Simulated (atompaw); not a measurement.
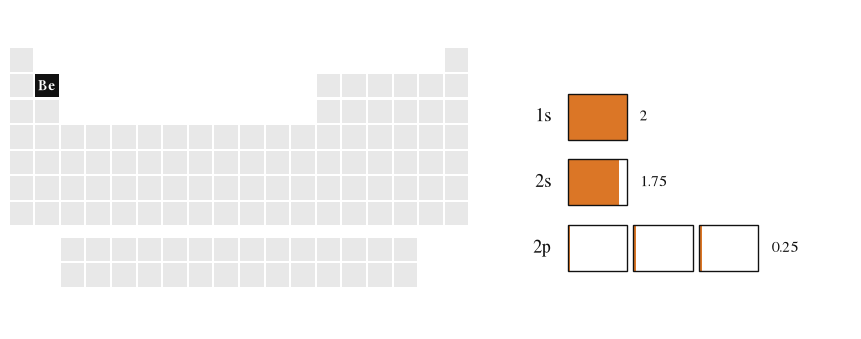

Fig. 1: Left, the place of beryllium in the periodic table; right, the valence shells of the reference configuration: a box for each of the 2l + 1 orbitals, shaded by the share of the shell that is filled, with the electron count at the right.

## Pseudopotential generation, with input and output: Be

- system: beryllium (Be, Z = 4), core none, reference valence 1s2 2s1.75 2p0.25, valence charge 4.
- method: PAW (atompaw) potential, LDA (PW92), non-relativistic, made with atompaw 4.2.0.5

**Summary**

- outcome: generated
- cutoffs needed: 230 Ry and 300 Ry (the cutoffs, on a coarse ladder, from which the occupation-weighted sum of valence levels, in a spherical-Bessel basis at the reference potential, stays within 10 and 1 mRy of its value at 400 Ry); ghost states and empty shells don't enter this sum
- ghost test: no ghost state below the valence levels in the s, p, d, f channels (spherical-Bessel basis up to 400 Ry, 20 bohr box)
- lowest eigenvalue of the overlap operator S in a Bessel basis (separate test): 0.64 (s channel)
- overlap eigenvalues printed by atompaw (projector basis): 0.662, 1.6, 4.11, 26.7
- share of each valence orbital outside the PAW sphere: 1s 0 %, 2s 31 %, 2p 46 %
- range over which the phases arctan(r u′/u) at the test radius agree within 0.05 rad (a looser test near the poles than one of phase shifts): s: up to about 1.4 Ry; p: up to about 4.5 Ry
- valence energy, all-electron and PAW: −28.8286 and −28.8286 Ry
- hardware: 1 CPU thread, shared host

**The input**
```
Be 4
LDA-PW loggrid 1500 logderivrange -10 5 376
2 2 0 0 0 0
2 0 1.75
2 1 0.25
0 0 0
v
v
v
1
3.00 2.75 2.40 1.65
n
y
1.64
n
custom rrkj gramschmidtortho besselshape
bessel
0.45
3.00
3.00
3.00
```

The lines that ask for output files, and the closing END, are left off the end of the input.

Run as:
```bash
atompaw < Be.input > Be.log
```

**The program's output**
```
 Completed calculations for Be (AE)

 Exchange-correlation type: LDA, Perdew-Wang correlation

 Radial integration grid is logarithmic
 r0 =   1.7861479E-03 h =   7.1445917E-03   n =      1500 rmax =   8.0000000E+01

 Non-relativistic calculation

 AEatom converged in  20 iterations
   nz     =   4.00
   delta  =       7.452273734656E-17

 All Electron Orbital energies:
  n  l      occupancy      energy
  1  0      2.0000000E+00 -7.7378165E+00
  2  0      1.7500000E+00 -4.2240883E-01
  2  1      2.5000000E-01 -1.6466687E-01

 Total energy
   Total                    :      -28.82859133910020

 ---
 Completed calculations for Be (SC)

 Exchange-correlation type: LDA, Perdew-Wang correlation

 Radial integration grid is logarithmic
 r0 =   1.7861479E-03 h =   7.1445917E-03   n =      1500 rmax =   8.0000000E+01

 Non-relativistic calculation

 SCatom converged in   1 iterations
   nz     =   4.00
   delta  =       7.012878662723E-17

 Valence Electron Orbital energies:
  n  l      occupancy      energy
   1  0      2.0000000E+00 -7.7378165E+00
   2  0      1.7500000E+00 -4.2240883E-01
   2  1      2.5000000E-01 -1.6466687E-01

 Total energy
   Total                    :      -28.82859133950885
   Valence                  :      -28.82859133950885

 PAW parameters:
       lmax =            1
         rc =    3.0104459872666647
        irc =         1041
   rc_shape =    2.7629529641547164
    rc_vloc =    2.4120060448830491
    rc_core =    1.6511210495818029
   Vloc: truncated form - Vps(r)=A.sin(qr)/r for r<rc
   Projector type: RRKJ pseudization + Gram-Schmidt ortho.
   Bessel compensation charge shape zeroed at   2.7630E+00

 Number of basis functions     4
 No.   n  nodes  l      Energy         Cp coeff         Occ
  1    1    0    0   -0.7737816E+01  0.1000000E+01  0.2000000E+01
  2    2    1    0   -0.4224088E+00  0.9324557E+00  0.1750000E+01
  3    2    0    1   -0.1646669E+00  0.1000000E+01  0.2500000E+00
  4  999    1    1    0.1640000E+01 -0.1643425E+01  0.0000000E+00

 Eigenvalues of overlap operator (in the basis of projectors):
    1        6.61590389E-01
    2        1.59597367E+00
    3        4.10694854E+00
    4        2.67312259E+01

 Orbital leakage outside PAW augmentation regions
   orb  is_core?  %out_of_sphere
   1 0    F           0.00
   2 0    F          30.92
   2 1    F          46.22

 Summary of PAW energies
   Total valence energy     :    -28.82857353105182
   Smooth energy            :     15.77583329985634
   One center               :    -44.60440683090817
   Smooth kinetic           :     20.59551214086430
   Vloc energy              :     -2.97711038977087
   Smooth exch-corr         :     -4.59375811544947
   One-center xc            :     -0.41332045679565
```

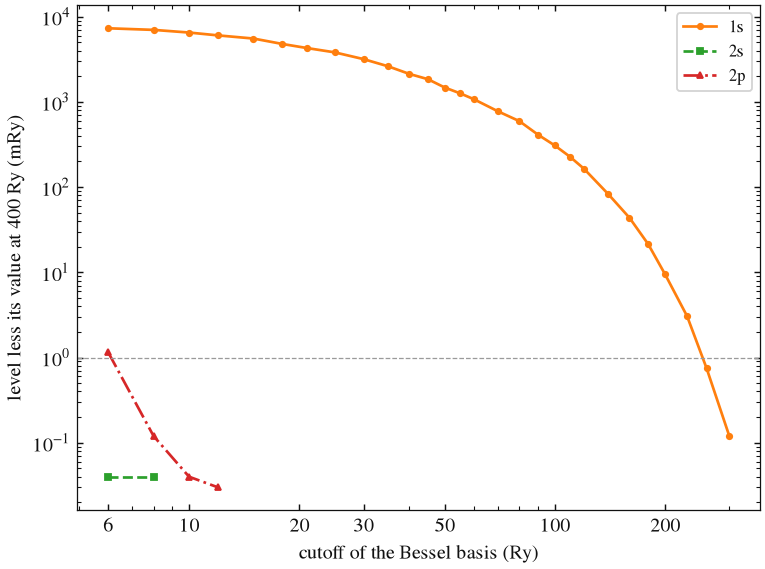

Fig. 2: The pseudo-atom Hamiltonian at the reference potential is diagonalised in spherical Bessel functions (20 bohr box) up to the cutoff. Curves: distance of each valence level from its value at 400 Ry.

- Cutoffs from which each level stays within 1 mRy: 1s: 260 Ry; 2s: 6 Ry or less; 2p: 8 Ry.
- Cutoffs for 10 and 1 mRy in the occupation-weighted sum of levels: 230 Ry and 300 Ry, on the ladder of cutoffs that was run.
- Hardest occupied shell: 1s: its level needs 260 Ry to come within 1 mRy, against 8 Ry for 2p.

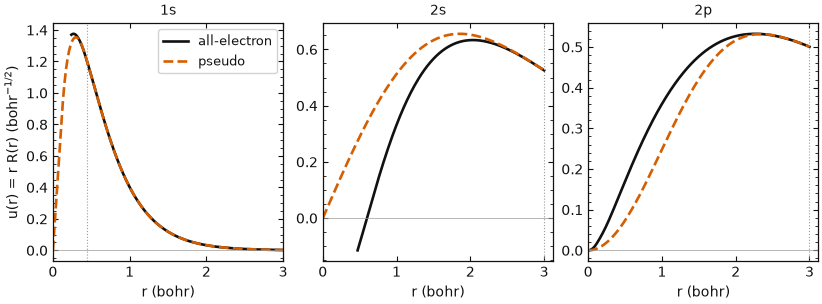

Fig. 3: Pseudo-waves (dashed) against the all-electron radial functions (solid). Dotted lines mark the matching radii. The innermost oscillations of some all-electron curves aren't drawn. Pseudo-waves: 1s has no node; 2s has no node; 2p has no node. 2s has no node although a lower shell of the same l is in the valence; a PAW or ultrasoft set allows that, since orthogonality runs through the overlap operator.

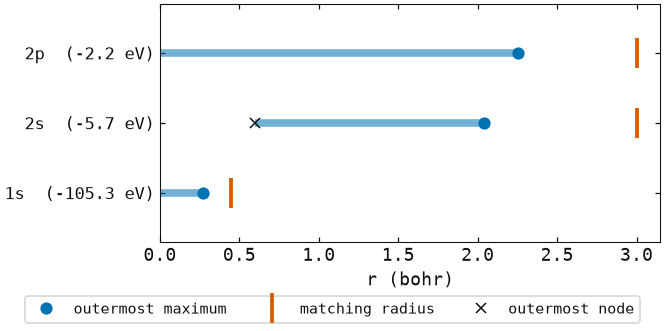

Fig. 4: Outer shells of the all-electron reference atom: each bar runs from the outermost node (or the nucleus) to the outermost maximum of u(r); the tick is the radius chosen for the pseudo-wave. Shells without a tick have no pseudo-wave of their own. Levels, nodes and maxima are from ld1.x, non-relativistic.

- Radii against the shells: 1s: 0.45 bohr, outside the maximum; 2s: 3.00 bohr, outside the maximum; 2p: 3.00 bohr, outside the maximum.

The atompaw run behind this took 0.24 s (wall time) on one thread (processor not recorded).
